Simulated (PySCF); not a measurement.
# PBE0/STO-6G run of GeHBr (SMILES [GeH][Br])

Aim: the vertical singlet–triplet gap of GeHBr at PBE0/STO-6G, from 2 runs. The job is set up through a Python script.

Program for the calculation: PySCF 2.14.0.

12 further runs of the same task are left out: 3 that didn't finish, 9 set aside as unsound or not needed.

### 1 The system as given

GeHBr has 3 atoms, charge 0, and is taken as a singlet. SMILES: `[GeH][Br]`. The shape is that of a PBE0-D4/def2-TZVP optimisation.

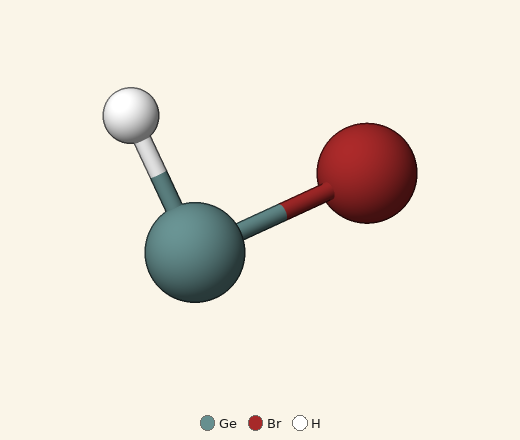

The structure, seen from a chosen angle (germanium teal, bromine red, hydrogen white).

### 2 The energy at PBE0/STO-6G

File calc.py:

```python
from pyscf import gto, dft

mol = gto.M(
    atom=[
    ('Ge', (0.359400, -0.859900, 0.094000)),
    ('Br', (0.673600, 1.417200, 0.525900)),
    ('H', (-1.044000, -0.622200, -0.633200)),
],
    verbose=3,
    max_memory=1860,
    basis='sto-6g',
)

mf = dft.RKS(mol, xc='pbe0')
mf.conv_tol = 1e-10
mf.grids.level = 5
mf.kernel()
if not mf.converged:
    mf = mf.newton().run(mf.mo_coeff, mf.mo_occ)

e_final = mf.e_tot
print('Final energy', e_final)
```

The run is started by

```console
$ OMP_NUM_THREADS=1 python calc.py
```

Standard output:

```text
converged SCF energy = -4626.77866044325
Final energy -4626.778660443253
```

It took 6 s on 1 thread of Arm Neoverse V1, shared host; peak memory 0.25 GiB.

### 3 The triplet, same level

File mol.xyz:

```xyz
3
BrGeH
Ge     0.359400    -0.859900     0.094000
Br     0.673600     1.417200     0.525900
H     -1.044000    -0.622200    -0.633200
```

File run.py:

```python
from pyscf import gto, dft

mol = gto.M(
    atom='mol.xyz',
    max_memory=1860,
    spin=2,
    verbose=3,
    basis='sto-6g',
)

ks = dft.UKS(mol, xc='pbe0')
ks.grids.level = 5
ks.conv_tol = 1e-10
ks.kernel()
if not ks.converged:
    ks = ks.newton().run(ks.mo_coeff, ks.mo_occ)

e_final = ks.e_tot
print('Final energy', e_final)
```

The run is started by

```console
$ OMP_NUM_THREADS=1 python run.py
```

Standard output:

```text
WARN: HOMO -0.427942859532942 >= LUMO -0.546611920854879

converged SCF energy = -4626.72814293454  <S^2> = 2.0021166  2S+1 = 3.0014107
Final energy -4626.72814293454
```

Wall time 11 s (1 thread of Arm Neoverse V1, shared host); peak memory 0.26 GiB.

### 4 Results

Level: PBE0/STO-6G.

```
                                        quantity           value
                           singlet: total energy  -4626.77866 Eh
                          singlet: dipole moment          1.36 D
                            singlet: HOMO energy        -3.94 eV
                            singlet: LUMO energy        -0.11 eV
                          singlet: HOMO–LUMO gap         3.83 eV
                           triplet: total energy  -4626.72814 Eh
                          triplet: dipole moment          1.62 D
     triplet: HOMO energy (highest over α and β)        -2.84 eV
      triplet: LUMO energy (lowest over α and β)        -1.80 eV
                                   triplet: ⟨S²⟩           2.002
vertical energy of the triplet above the singlet        1.375 eV
```

In words: At this shape the triplet lies 1.37 eV (133 kJ/mol) above the singlet. In a minimal basis such a difference can be off by several eV, whatever the method.
